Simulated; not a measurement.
# How bonds meet in 44B₂O₃–32SiO₂–12CaO–12K₂O (mol %) glass

A 44B₂O₃–32SiO₂–12CaO–12K₂O (mol %) glass at 2.25 g/cm³. 128 atoms were melted at 3000 K with Guillot and Sator's pair potential (2007) with the boron terms of Wang and co-workers (2018) and cooled to 300 K at 20 K/ps. After that the atoms were relaxed with PBE in the fixed cell.

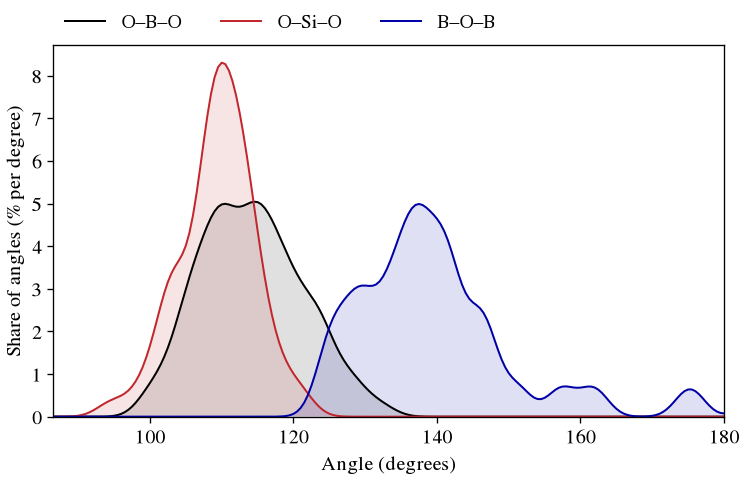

The O–B–O angles average 114.2° with a standard deviation of 7.1°; 19 of the 30 B atoms have three neighbours and 11 four, counted to 2.1 Å. The O–Si–O angles average 109.4° with a standard deviation of 5.1°; nearly all Si atoms have four neighbours. The B–O–B angles average 139.6° with a standard deviation of 10.8°. The curves are smoothed by 2°.

Unless a measurement is named, the values are calculated.

The run (relaxation of atoms, PBE, K8Ca4Si11B30O75, 128 atoms, k-mesh 1×1×1, cutoff 420 eV) took 7.4 min on 8 threads of Arm Neoverse V1, shared host.
